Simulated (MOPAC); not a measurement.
**Geometry relaxation of C$_{5}$HF$_{7}$O$_{2}$Zn (charge +1) (part 3 of 4)**

C$_{5}$HF$_{7}$O$_{2}$Zn, charge +1, multiplicity 2; PM7-HH, unrestricted, dispersion built in (MOPAC 23.2.5). The run did not end well. The starting geometry was optimised with PM7-HH. The run did not end well; see the last part.

Geometry of the input (Å):
```
F  3.1856  1.9372  -1.9480
Zn 1.9442  1.1799  -1.2057
O  0.1781  1.7668  -0.8247
C  -0.6326  1.0229  -0.2387
C  -2.0092  1.7104  -0.0350
F  -2.0562  2.9435  -0.5190
F  -2.3454  1.8091  1.2470
F  -3.0013  1.0501  -0.6231
C  -0.4420  -0.2758  0.2213
C  0.7622  -0.9562  0.0750
C  0.8911  -2.4047  0.6172
F  0.6785  -2.4801  1.9269
F  2.0878  -2.9369  0.4120
F  0.0208  -3.2385  0.0572
O  1.8188  -0.5609  -0.4556
H  -1.2746  -0.7837  0.7193
```

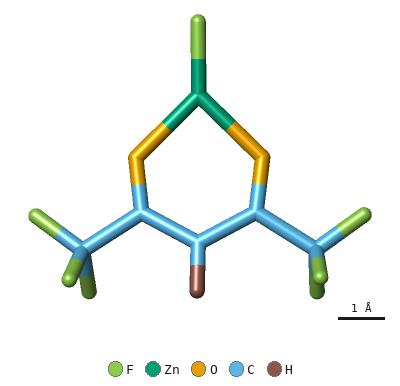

Figure 1. The geometry at step 165 of the log (stick view, seen on its broad side).

### Trajectory as extended XYZ, continued
```
16
Properties=species:S:1:pos:R:3:forces:R:3 step=116 energy=-7.88911
F     3.2609    1.9866   -1.9528   -0.0002   0.0005   0.0009
Zn    2.0181    1.2264   -1.2443    0.0000  -0.0001  -0.0009
O     0.1609    1.7199   -0.8078    0.0008   0.0012   0.0003
C    -0.6814    1.0504   -0.2269   -0.0004  -0.0008   0.0010
C    -2.0655    1.7460   -0.0373    0.0004   0.0002  -0.0004
F    -2.0807    2.9551   -0.5682    0.0010   0.0003  -0.0010
F    -2.3619    1.8615    1.2488   -0.0001   0.0000  -0.0003
F    -3.0297    1.0387   -0.6076   -0.0023  -0.0011  -0.0009
C    -0.4826   -0.2953    0.2771    0.0013   0.0001  -0.0001
C     0.7680   -1.0081    0.0969    0.0004   0.0012   0.0018
C     0.9050   -2.4686    0.6295   -0.0006   0.0009   0.0004
F     0.7160   -2.5109    1.9401    0.0002  -0.0003  -0.0003
F     2.0997   -2.9705    0.3748    0.0004  -0.0014  -0.0013
F     0.0024   -3.2605    0.0698   -0.0014  -0.0013  -0.0012
O     1.7646   -0.5601   -0.4522   -0.0004   0.0000   0.0003
H    -1.3098   -0.7931    0.8150    0.0010   0.0006   0.0017
16
Properties=species:S:1:pos:R:3:forces:R:3 step=122 energy=-7.88914
F     3.2621    1.9890   -1.9479    0.0002   0.0004   0.0001
Zn    2.0180    1.2267   -1.2441    0.0007  -0.0003   0.0017
O     0.1609    1.7197   -0.8077   -0.0019  -0.0012  -0.0001
C    -0.6813    1.0503   -0.2263    0.0006   0.0010  -0.0001
C    -2.0659    1.7456   -0.0384   -0.0006  -0.0002  -0.0006
F    -2.0820    2.9526   -0.5741   -0.0003  -0.0012  -0.0004
F    -2.3609    1.8662    1.2476   -0.0004  -0.0002  -0.0011
F    -3.0303    1.0355   -0.6048    0.0016   0.0008   0.0005
C    -0.4815   -0.2944    0.2798    0.0000   0.0003   0.0014
C     0.7683   -1.0080    0.0975    0.0005  -0.0009  -0.0007
C     0.9048   -2.4691    0.6286    0.0002  -0.0014  -0.0010
F     0.7208   -2.5115    1.9400    0.0000  -0.0013  -0.0006
F     2.0975   -2.9732    0.3690   -0.0017   0.0005  -0.0005
F    -0.0014   -3.2593    0.0721    0.0006   0.0023   0.0006
O     1.7644   -0.5604   -0.4527   -0.0001  -0.0002  -0.0006
H    -1.3072   -0.7908    0.8213    0.0006   0.0016   0.0014
16
Properties=species:S:1:pos:R:3:forces:R:3 step=128 energy=-7.88932
F     3.2650    1.9856   -1.9485   -0.0041  -0.0004   0.0032
Zn    2.0199    1.2298   -1.2387    0.0048   0.0029   0.0023
O     0.1624    1.7231   -0.8028   -0.0012  -0.0034  -0.0006
C    -0.6780    1.0544   -0.2180   -0.0050  -0.0039  -0.0024
C    -2.0681    1.7422   -0.0434    0.0033   0.0034   0.0033
F    -2.0904    2.9418   -0.5952   -0.0030   0.0012  -0.0016
F    -2.3683    1.8777    1.2399    0.0004   0.0006  -0.0005
F    -3.0261    1.0182   -0.6032    0.0048  -0.0005  -0.0013
C    -0.4721   -0.2836    0.3035   -0.0041   0.0011   0.0006
C     0.7718   -1.0035    0.1066   -0.0002  -0.0030  -0.0057
C     0.9025   -2.4701    0.6239    0.0021   0.0012  -0.0025
F     0.7367   -2.5225    1.9373   -0.0019  -0.0001   0.0031
F     2.0867   -2.9827    0.3431    0.0014  -0.0001  -0.0011
F    -0.0185   -3.2471    0.0733   -0.0014   0.0007   0.0007
O     1.7666   -0.5574   -0.4472   -0.0007  -0.0017   0.0003
H    -1.2885   -0.7694    0.8682    0.0048   0.0021   0.0023
16
Properties=species:S:1:pos:R:3:forces:R:3 step=134 energy=-7.88992
F     3.2781    2.0082   -1.8949    0.0189   0.0131  -0.0058
Zn    2.0241    1.2318   -1.2279   -0.0244  -0.0109   0.0037
O     0.1555    1.7128   -0.8228   -0.0083  -0.0068  -0.0001
C    -0.6798    1.0522   -0.2212    0.0294   0.0188  -0.0084
C    -2.0713    1.7383   -0.0537   -0.0171  -0.0202  -0.0256
F    -2.1084    2.9198   -0.6429    0.0045  -0.0181   0.0064
F    -2.3534    1.9127    1.2289   -0.0177   0.0039   0.0028
F    -3.0320    0.9912   -0.5784    0.0221   0.0188   0.0196
C    -0.4595   -0.2703    0.3326    0.0098   0.0067   0.0156
C     0.7715   -1.0037    0.1047   -0.0123  -0.0028   0.0162
C     0.8984   -2.4731    0.6141   -0.0046  -0.0305   0.0157
F     0.7833   -2.5223    1.9337    0.0028  -0.0066  -0.0388
F     2.0637   -3.0029    0.2874   -0.0311   0.0061   0.0079
F    -0.0554   -3.2366    0.1006    0.0265   0.0223   0.0135
O     1.7622   -0.5644   -0.4615    0.0038   0.0096  -0.0142
H    -1.2481   -0.7280    0.9570   -0.0024  -0.0034  -0.0086
16
Properties=species:S:1:pos:R:3:forces:R:3 step=140 energy=-7.89026
F     3.2811    2.0087   -1.8936    0.0019   0.0028   0.0013
Zn    2.0222    1.2315   -1.2340   -0.0016  -0.0013   0.0014
O     0.1549    1.7132   -0.8267   -0.0013  -0.0011  -0.0015
C    -0.6766    1.0546   -0.2182    0.0017   0.0007   0.0031
C    -2.0705    1.7366   -0.0523   -0.0015   0.0001  -0.0013
F    -2.1080    2.9185   -0.6404   -0.0008  -0.0034  -0.0010
F    -2.3592    1.9093    1.2292   -0.0017   0.0015  -0.0020
F    -3.0279    0.9882   -0.5802    0.0055  -0.0004   0.0011
C    -0.4550   -0.2662    0.3394   -0.0013  -0.0007   0.0026
C     0.7745   -1.0011    0.1097   -0.0027   0.0000   0.0023
C     0.8978   -2.4722    0.6157   -0.0010  -0.0036   0.0017
F     0.7793   -2.5274    1.9342    0.0007   0.0001  -0.0060
F     2.0617   -3.0042    0.2895   -0.0047   0.0002  -0.0010
F    -0.0568   -3.2304    0.0967    0.0032   0.0025   0.0015
O     1.7628   -0.5637   -0.4623   -0.0007  -0.0013  -0.0039
H    -1.2463   -0.7259    0.9590    0.0043   0.0039   0.0017
16
Properties=species:S:1:pos:R:3:forces:R:3 step=146 energy=-7.89133
F     3.2803    2.0065   -1.9059    0.0166   0.0136   0.0090
Zn    2.0302    1.2480   -1.2111    0.0013  -0.0377  -0.0050
O     0.1609    1.7230   -0.8213   -0.0304  -0.0248   0.0556
C    -0.6539    1.0740   -0.1793   -0.0504   0.0071  -0.0470
C    -2.0738    1.7174   -0.0693    0.0165  -0.0123   0.0432
F    -2.1378    2.8696   -0.7115    0.0109  -0.0015   0.0102
F    -2.3979    1.9359    1.1972    0.0209  -0.0053  -0.0509
F    -2.9932    0.9144   -0.5843    0.0117  -0.0058   0.0102
C    -0.3979   -0.2099    0.4464    0.0209  -0.0039  -0.0058
C     0.7948   -0.9809    0.1483    0.0266  -0.0381  -0.0663
C     0.8808   -2.4746    0.5996    0.0161   0.0381  -0.0414
F     0.8218   -2.5716    1.9188   -0.0019  -0.0021   0.0286
F     2.0037   -3.0426    0.1985   -0.0014   0.0260   0.0085
F    -0.1265   -3.1758    0.1004   -0.0127   0.0164   0.0056
O     1.7733   -0.5611   -0.4548   -0.0518   0.0021   0.0460
H    -1.1314   -0.6162    1.1665    0.0071   0.0280  -0.0006
16
Properties=species:S:1:pos:R:3:forces:R:3 step=153 energy=-7.89237
F     3.2923    2.0267   -1.8555    0.0055   0.0044   0.0032
Zn    2.0277    1.2361   -1.2241   -0.0047  -0.0027   0.0021
O     0.1542    1.7122   -0.8345   -0.0028  -0.0020  -0.0069
C    -0.6672    1.0621   -0.2033    0.0098   0.0088   0.0083
C    -2.0736    1.7237   -0.0654    0.0011  -0.0009  -0.0083
F    -2.1317    2.8800   -0.7007   -0.0029   0.0024  -0.0035
F    -2.3685    1.9424    1.2075   -0.0007   0.0034   0.0071
F    -3.0156    0.9370   -0.5641   -0.0004  -0.0079  -0.0015
C    -0.4196   -0.2309    0.4055    0.0010  -0.0092   0.0010
C     0.7828   -0.9923    0.1240    0.0007   0.0081   0.0021
C     0.8870   -2.4736    0.6030   -0.0017   0.0026  -0.0046
F     0.8264   -2.5465    1.9243    0.0013   0.0021   0.0079
F     2.0197   -3.0318    0.2165    0.0000  -0.0053  -0.0043
F    -0.1110   -3.1967    0.1171   -0.0032  -0.0030  -0.0041
O     1.7621   -0.5678   -0.4732   -0.0058  -0.0029  -0.0032
H    -1.1661   -0.6462    1.1063    0.0027   0.0021   0.0046
16
Properties=species:S:1:pos:R:3:forces:R:3 step=159 energy=-7.89252
F     3.2975    2.0394   -1.8280   -0.0034  -0.0035   0.0047
Zn    2.0256    1.2328   -1.2307    0.0086   0.0049   0.0008
O     0.1522    1.7088   -0.8435   -0.0063  -0.0032  -0.0013
C    -0.6671    1.0615   -0.2066   -0.0006  -0.0005   0.0025
C    -2.0723    1.7250   -0.0642   -0.0025  -0.0056  -0.0026
F    -2.1332    2.8796   -0.7024   -0.0009  -0.0027  -0.0031
F    -2.3609    1.9475    1.2096   -0.0009   0.0015   0.0000
F    -3.0166    0.9366   -0.5562    0.0032   0.0012   0.0023
C    -0.4205   -0.2324    0.4015    0.0011   0.0017   0.0046
C     0.7799   -0.9953    0.1164    0.0080   0.0003  -0.0034
C     0.8871   -2.4740    0.6035   -0.0046  -0.0050   0.0001
F     0.8293   -2.5369    1.9257    0.0010  -0.0050  -0.0066
F     2.0198   -3.0337    0.2188   -0.0062   0.0035  -0.0013
F    -0.1104   -3.2026    0.1244    0.0058   0.0108   0.0042
O     1.7554   -0.5745   -0.4898   -0.0087  -0.0062   0.0004
H    -1.1663   -0.6473    1.1037    0.0063   0.0079  -0.0013
16
Properties=species:S:1:pos:R:3:forces:R:3 step=165 energy=-7.89346
F     3.2999    2.0401   -1.8256    0.0041   0.0021   0.0042
Zn    2.0286    1.2364   -1.2247   -0.0013  -0.0027   0.0012
O     0.1524    1.7097   -0.8445    0.0011   0.0013  -0.0020
C    -0.6627    1.0651   -0.1996   -0.0030   0.0023  -0.0054
C    -2.0735    1.7188   -0.0688   -0.0015   0.0059   0.0128
F    -2.1415    2.8648   -0.7218   -0.0025  -0.0063  -0.0003
F    -2.3677    1.9552    1.2015    0.0038  -0.0016  -0.0165
F    -3.0101    0.9169   -0.5534    0.0001  -0.0030   0.0014
C    -0.4056   -0.2182    0.4260    0.0017   0.0082   0.0006
C     0.7846   -0.9905    0.1241   -0.0035  -0.0030   0.0120
C     0.8822   -2.4735    0.5993    0.0032   0.0058  -0.0075
F     0.8431   -2.5476    1.9213    0.0005   0.0010   0.0055
F     2.0026   -3.0424    0.1930    0.0059  -0.0041  -0.0041
F    -0.1303   -3.1864    0.1288   -0.0135  -0.0050  -0.0034
O     1.7578   -0.5734   -0.4878    0.0099   0.0030  -0.0112
H    -1.1336   -0.6155    1.1551   -0.0050  -0.0040   0.0127
16
Properties=species:S:1:pos:R:3:forces:R:3 step=171 energy=-7.89486
F     3.3137    2.0395   -1.8098    0.0006   0.0044   0.0072
Zn    2.0338    1.2421   -1.2185   -0.0057   0.0001   0.0053
O     0.1509    1.7112   -0.8546   -0.0573  -0.0593   0.0482
C    -0.6541    1.0728   -0.1885    0.0615   0.0314  -0.0313
C    -2.0756    1.7045   -0.0756   -0.0407   0.0248  -0.0331
F    -2.1636    2.8329   -0.7581    0.0038  -0.0573   0.0353
F    -2.3777    1.9662    1.1877    0.0041   0.0038  -0.0239
F    -2.9969    0.8734   -0.5427    0.0339   0.0261   0.0196
C    -0.3752   -0.1876    0.4738   -0.0220  -0.0151   0.0072
C     0.7958   -0.9776    0.1409   -0.0107   0.0044   0.0029
C     0.8710   -2.4698    0.5893    0.0134  -0.0556   0.0031
F     0.8702   -2.5628    1.9115   -0.0034  -0.0096  -0.0482
F     1.9652   -3.0603    0.1406   -0.0737   0.0351   0.0219
F    -0.1741   -3.1498    0.1381    0.0580   0.0355   0.0315
O     1.7662   -0.5691   -0.4816   -0.0202  -0.0017  -0.0046
H    -1.0740   -0.5572    1.2498    0.0583   0.0329  -0.0410
16
Properties=species:S:1:pos:R:3:forces:R:3 step=177 energy=-7.89621
F     3.3200    2.0652   -1.7559   -0.0062  -0.0054   0.0069
Zn    2.0324    1.2364   -1.2267    0.0002   0.0051   0.0025
O     0.1468    1.7028   -0.8708    0.0018   0.0046  -0.0074
C    -0.6544    1.0709   -0.1968   -0.0044   0.0038   0.0028
C    -2.0747    1.7051   -0.0767   -0.0051   0.0205   0.0063
F    -2.1660    2.8278   -0.7666   -0.0035  -0.0174  -0.0014
F    -2.3656    1.9796    1.1866    0.0096  -0.0073  -0.0175
F    -3.0003    0.8713   -0.5276   -0.0005   0.0010  -0.0010
C    -0.3716   -0.1849    0.4719    0.0117  -0.0035   0.0162
C     0.7897   -0.9835    0.1281    0.0100   0.0141  -0.0009
C     0.8708   -2.4712    0.5907   -0.0191  -0.0064  -0.0056
F     0.8828   -2.5550    1.9129    0.0030   0.0083  -0.0078
F     1.9602   -3.0626    0.1354    0.0073  -0.0089  -0.0028
F    -0.1767   -3.1569    0.1570    0.0007   0.0068   0.0006
O     1.7503   -0.5825   -0.5147   -0.0058  -0.0079   0.0032
H    -1.0523   -0.5365    1.2672    0.0004  -0.0073   0.0062
16
Properties=species:S:1:pos:R:3:forces:R:3 step=183 energy=-7.89639
F     3.3236    2.0718   -1.7294   -0.0008  -0.0019   0.0027
Zn    2.0296    1.2355   -1.2297    0.0013   0.0037   0.0019
O     0.1422    1.6974   -0.8826    0.0012   0.0022  -0.0019
C    -0.6559    1.0682   -0.2020    0.0015   0.0014   0.0055
C    -2.0741    1.7059   -0.0761   -0.0061  -0.0032  -0.0051
F    -2.1679    2.8252   -0.7706   -0.0014  -0.0018  -0.0053
F    -2.3554    1.9860    1.1879    0.0025  -0.0009  -0.0016
F    -3.0046    0.8725   -0.5176    0.0004  -0.0021   0.0026
C    -0.3706   -0.1867    0.4679   -0.0029   0.0015   0.0052
C     0.7900   -0.9851    0.1219    0.0036   0.0027   0.0068
C     0.8716   -2.4710    0.5900   -0.0007  -0.0049  -0.0004
F     0.8880   -2.5465    1.9127    0.0008  -0.0004  -0.0066
F     1.9591   -3.0665    0.1352   -0.0066   0.0014  -0.0030
F    -0.1782   -3.1575    0.1635   -0.0016   0.0006   0.0002
O     1.7482   -0.5867   -0.5257    0.0030  -0.0030  -0.0041
H    -1.0517   -0.5410    1.2622    0.0057   0.0048   0.0032
16
Properties=species:S:1:pos:R:3:forces:R:3 step=189 energy=-7.89681
F     3.3276    2.0733   -1.7133    0.0033   0.0027   0.0010
Zn    2.0282    1.2373   -1.2290    0.0019  -0.0038   0.0013
O     0.1393    1.6952   -0.8893    0.0063   0.0029  -0.0037
C    -0.6554    1.0677   -0.2031    0.0014   0.0060   0.0026
C    -2.0746    1.7036   -0.0776   -0.0028  -0.0014  -0.0010
F    -2.1716    2.8181   -0.7798   -0.0051  -0.0105   0.0031
F    -2.3514    1.9915    1.1856   -0.0010   0.0032  -0.0069
F    -3.0054    0.8660   -0.5099    0.0019  -0.0008   0.0006
C    -0.3645   -0.1821    0.4732    0.0088  -0.0039  -0.0041
C     0.7928   -0.9837    0.1220   -0.0021   0.0039  -0.0090
C     0.8702   -2.4703    0.5885   -0.0042   0.0040   0.0047
F     0.8956   -2.5465    1.9109    0.0002  -0.0025  -0.0008
F     1.9516   -3.0704    0.1257    0.0034  -0.0064  -0.0078
F    -0.1859   -3.1514    0.1691   -0.0027  -0.0003  -0.0014
O     1.7487   -0.5890   -0.5316   -0.0099   0.0033   0.0088
H    -1.0390   -0.5316    1.2746    0.0003   0.0035   0.0127
16
Properties=species:S:1:pos:R:3:forces:R:3 step=195 energy=-7.89826
F     3.3360    2.0980   -1.6527   -0.0215  -0.0153   0.0084
Zn    2.0313    1.2373   -1.2236    0.0305   0.0179  -0.0149
O     0.1330    1.6834   -0.9162    0.0163   0.0182   0.0095
C    -0.6524    1.0675   -0.2092   -0.0260  -0.0330  -0.0014
C    -2.0745    1.6971   -0.0836    0.0319  -0.0030   0.0299
F    -2.1914    2.7845   -0.8230   -0.0083   0.0218  -0.0223
F    -2.3301    2.0292    1.1734   -0.0063   0.0012   0.0002
F    -3.0069    0.8390   -0.4679   -0.0181  -0.0240  -0.0106
C    -0.3503   -0.1694    0.4871   -0.0068   0.0271   0.0128
C     0.7945   -0.9812    0.1209    0.0024  -0.0185  -0.0026
C     0.8639   -2.4700    0.5818    0.0105  -0.0063   0.0076
F     0.9303   -2.5509    1.9027   -0.0053   0.0030  -0.0214
F     1.9212   -3.0849    0.0832   -0.0084   0.0018   0.0005
F    -0.2145   -3.1341    0.1933   -0.0064  -0.0026   0.0028
O     1.7464   -0.5937   -0.5431   -0.0042   0.0064   0.0114
H    -1.0050   -0.4974    1.3149    0.0198   0.0053  -0.0099
16
Properties=species:S:1:pos:R:3:forces:R:3 step=201 energy=-7.89858
F     3.3383    2.0998   -1.6417    0.0034   0.0009  -0.0005
Zn    2.0326    1.2377   -1.2255   -0.0048   0.0013   0.0018
O     0.1335    1.6851   -0.9152    0.0082   0.0084  -0.0014
C    -0.6525    1.0675   -0.2100    0.0001   0.0020   0.0035
C    -2.0744    1.6962   -0.0832   -0.0127   0.0034  -0.0023
F    -2.1961    2.7794   -0.8292   -0.0002  -0.0139   0.0038
F    -2.3285    2.0350    1.1723    0.0019  -0.0047  -0.0158
F    -3.0063    0.8336   -0.4613    0.0049   0.0034   0.0037
C    -0.3480   -0.1679    0.4867    0.0000   0.0011   0.0058
C     0.7945   -0.9821    0.1173   -0.0038  -0.0008   0.0195
C     0.8631   -2.4702    0.5800   -0.0089  -0.0101   0.0015
F     0.9336   -2.5477    1.9008    0.0001  -0.0001  -0.0119
F     1.9173   -3.0884    0.0792   -0.0107   0.0021  -0.0022
F    -0.2188   -3.1330    0.1981    0.0088   0.0027   0.0009
O     1.7461   -0.5939   -0.5459    0.0096   0.0009  -0.0135
H    -0.9979   -0.4941    1.3180    0.0040   0.0034   0.0071
16
Properties=species:S:1:pos:R:3:forces:R:3 step=207 energy=-7.89902
F     3.3285    2.0900   -1.7031    0.0026  -0.0005   0.0047
Zn    2.0371    1.2409   -1.2196   -0.0027  -0.0003   0.0020
O     0.1416    1.6932   -0.8954    0.0039   0.0054   0.0013
C    -0.6456    1.0734   -0.1936   -0.0015  -0.0037  -0.0019
C    -2.0744    1.6898   -0.0850   -0.0028  -0.0015  -0.0055
F    -2.1895    2.7814   -0.8193   -0.0047  -0.0028  -0.0042
F    -2.3564    2.0104    1.1691   -0.0004  -0.0003   0.0019
F    -2.9916    0.8249   -0.4925    0.0050  -0.0010   0.0025
C    -0.3364   -0.1560    0.5119    0.0033   0.0052   0.0020
C     0.8013   -0.9742    0.1367   -0.0018   0.0012  -0.0026
C     0.8573   -2.4687    0.5799   -0.0049  -0.0035  -0.0026
F     0.9192   -2.5663    1.8996    0.0000  -0.0002   0.0021
F     1.9101   -3.0867    0.0762   -0.0026  -0.0028  -0.0050
F    -0.2265   -3.1184    0.1813    0.0029   0.0043   0.0019
O     1.7565   -0.5851   -0.5213   -0.0023  -0.0010  -0.0022
H    -0.9771   -0.4728    1.3537    0.0059   0.0016   0.0056
16
Properties=species:S:1:pos:R:3:forces:R:3 step=214 energy=-7.89965
F     3.3361    2.0959   -1.6574    0.0772   0.0490  -0.0233
Zn    2.0362    1.2442   -1.2221   -0.0667  -0.0535   0.0402
O     0.1420    1.7025   -0.9012    0.0049  -0.0139  -0.0197
C    -0.6377    1.0802   -0.1933    0.0151  -0.0404   0.0631
C    -2.0741    1.6782   -0.0904    0.0148  -0.0249   0.0302
F    -2.2079    2.7522   -0.8455   -0.0154   0.0440  -0.0519
F    -2.3532    2.0221    1.1578   -0.0029   0.0046   0.0305
F    -2.9817    0.7925   -0.4723   -0.0156  -0.0236  -0.0139
C    -0.3092   -0.1325    0.5338    0.0276  -0.0493   0.0122
C     0.8083   -0.9703    0.1338   -0.0078   0.0763  -0.0659
C     0.8468   -2.4664    0.5712   -0.0582   0.0022   0.0127
F     0.9357   -2.5610    1.8892    0.0021  -0.0173   0.0541
F     1.8785   -3.1017    0.0485    0.0452  -0.0241  -0.0412
F    -0.2544   -3.1041    0.1998    0.0304   0.0572  -0.0009
O     1.7587   -0.5919   -0.5399   -0.0961  -0.0273   0.0495
H    -0.9147   -0.4234    1.4147    0.0454   0.0412  -0.0757
```

Timing: the MOPAC run behind this (16 atoms in its input) lasted 1.9 s of wall time on one thread of AMD EPYC 9R45 (Zen 5). The command was `mopac job.mop`. The host was shared with other jobs, which can slow a run.
